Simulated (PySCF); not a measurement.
```xyz
21
charge 0, multiplicity 1
Mo    0.5671   -0.4085   -1.3635
O     0.3466   -0.3243    0.8700
C    -0.3738    0.2373    1.6847
C    -0.1916   -0.0342    3.1427
C    -1.4490    1.1854    1.2579
H     0.0787    0.9007    3.6605
H    -1.1428   -0.3731    3.5837
H     0.5895   -0.7873    3.2999
H    -2.2555    0.6068    0.7781
H    -1.0572    1.8721    0.4933
H    -1.8721    1.7510    2.0974
C     0.8457   -0.5833   -3.3004
O     1.0056   -0.6882   -4.4365
C     2.6027   -0.4739   -1.1021
O     3.7427   -0.5105   -1.0193
C    -1.4337   -0.3468   -1.7354
O    -2.5469   -0.3107   -2.0119
C     0.6711    1.6141   -1.5893
O     0.7340    2.7442   -1.7759
C     0.4918   -2.4557   -1.2377
O     0.4603   -3.5990   -1.2258
```

Describe the molecule in this file.

Formula C₈H₆MoO₆. As SMILES it reads `CC(C)=[O]->[Mo](<-[C-]#[O+])(<-[C-]#[O+])(<-[C-]#[O+])(<-[C-]#[O+])<-[C-]#[O+]`. Coordination: 1 Mo octahedral; 1 O bent; 1 C trigonal planar; 2 C tetrahedral; 5 C linear.

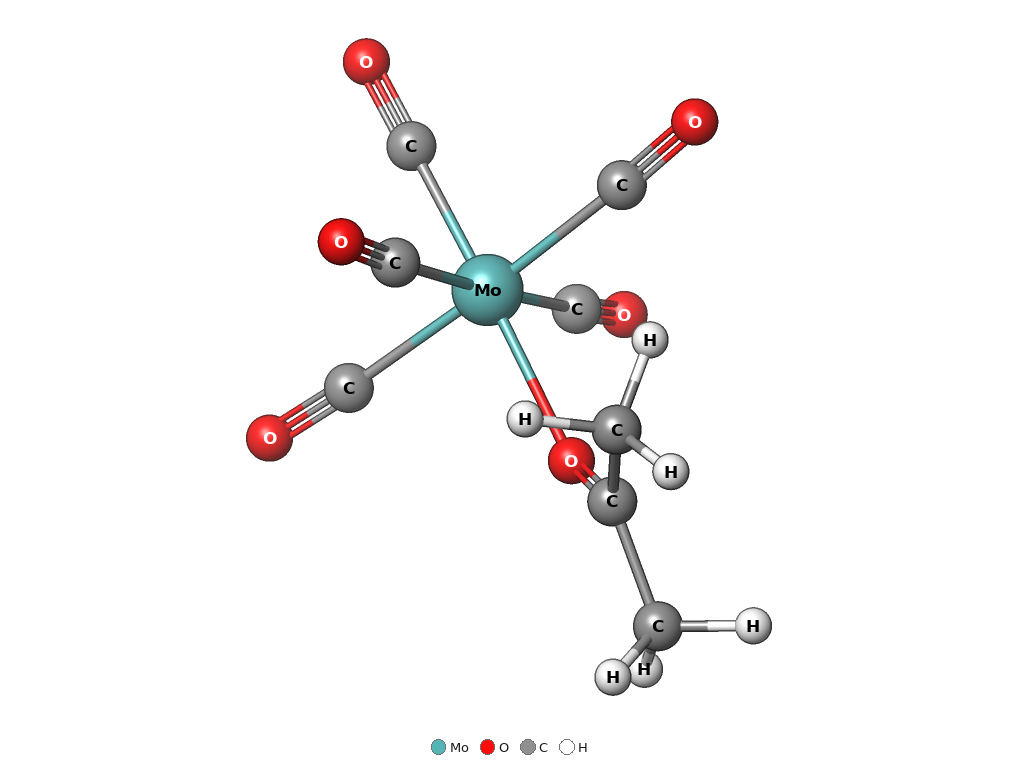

Simulated data, not a measurement (program: PySCF).

Time and hardware: the TDDFT CAM-B3LYP/def2-SVPD run behind this (21 atoms in its input) took 2.2 min of wall time on 2 threads of Intel Xeon 6975P-C, with a peak memory of 3.7 GiB. The host was shared with other jobs, which can slow a run.
